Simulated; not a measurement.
# Loss of CH4: GeH2(CH3)(SH) → GeH(SH) + CH4

Species: GeH2(CH3)(SH), singlet; GeH(SH), singlet; CH4 (methane) `C`, singlet. 

Shapes, held fixed at every level: PBE0-D4/def2-TZVP. Flexible molecules stand in one conformer, not always the lowest. Programs: an electronic-structure code. The zero-point and thermal change to 298 K, harmonic and unscaled (PBE0-D4/def2-TZVP), is +0.3 kJ/mol.

```json
{"level": "HF/def2-TZVPP", "kind": "Hartree–Fock", "ΔH(298 K) (kJ/mol)": "+70.2", "less CCSD(T)/def2-TZVPP": "-22.5", "core time (sum over the molecules)": "–"}
{"level": "SPW92/def2-TZVPP", "kind": "LDA", "ΔH(298 K) (kJ/mol)": "+101.2", "less CCSD(T)/def2-TZVPP": "+8.5", "core time (sum over the molecules)": "3.6 s"}
{"level": "r2SCAN-D4/def2-TZVPP", "kind": "meta-GGA", "ΔH(298 K) (kJ/mol)": "+86.3", "less CCSD(T)/def2-TZVPP": "-6.4", "core time (sum over the molecules)": "13 s"}
{"level": "BHLYP-D4/def2-TZVPP", "kind": "global hybrid", "ΔH(298 K) (kJ/mol)": "+78.3", "less CCSD(T)/def2-TZVPP": "-14.4", "core time (sum over the molecules)": "8.7 s"}
{"level": "PBE0-D4/def2-TZVPP", "kind": "global hybrid", "ΔH(298 K) (kJ/mol)": "+86.8", "less CCSD(T)/def2-TZVPP": "-5.9", "core time (sum over the molecules)": "9.3 s"}
{"level": "CCSD/def2-SVP", "kind": "coupled cluster or CI", "ΔH(298 K) (kJ/mol)": "+76.0", "less CCSD(T)/def2-TZVPP": "-16.7", "core time (sum over the molecules)": "–"}
{"level": "CCSD(T)/def2-TZVPP", "kind": "coupled cluster or CI", "ΔH(298 K) (kJ/mol)": "+92.7", "less CCSD(T)/def2-TZVPP": "0.0", "core time (sum over the molecules)": "24 s"}
```

The highest level, CCSD(T)/def2-TZVPP, gives ΔH(298 K) = +92.7 kJ/mol; the levels span +70.2 to +101.2. The column of differences is taken from that level and isn't an error. No measured value is set beside it here. Relativity is left out for Ge unless named. Correlated rows may include outer-core shells of Ge, which these sets cover unevenly. Core time is wall time times threads, on shared x86 and Arm servers, and rough.

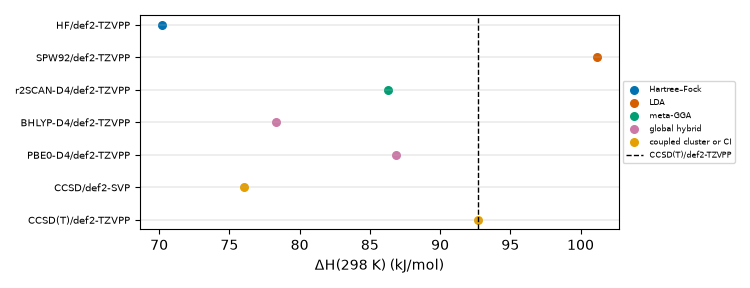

The values of the table, level by level.

Timing: 21 timed runs behind this (inputs of 4 to 9 atoms) took 0.2 to 91 s of wall time each (median 1.6 s), on 2 threads of AMD EPYC 7R13 (where recorded), plus one NVIDIA H100 GPU for one of the runs. Among them: CCSD(T)/def2-SVP single point (3 runs), 0.2 to 3.6 s each on 2 threads; PBE0-D4/def2-TZVPP single point (3 runs), 0.25 to 2.8 s each on 2 threads; r2SCAN-D4/def2-TZVPP single point (3 runs), 0.6 to 4 s each on 2 threads; PBE0-D4/def2-TZVP vibrational analysis (3 runs), 1.7 to 91 s each on 2 threads. Each time covers all that its run computed. Some hosts and some GPUs were shared, so the times are rough. The program was a development build.
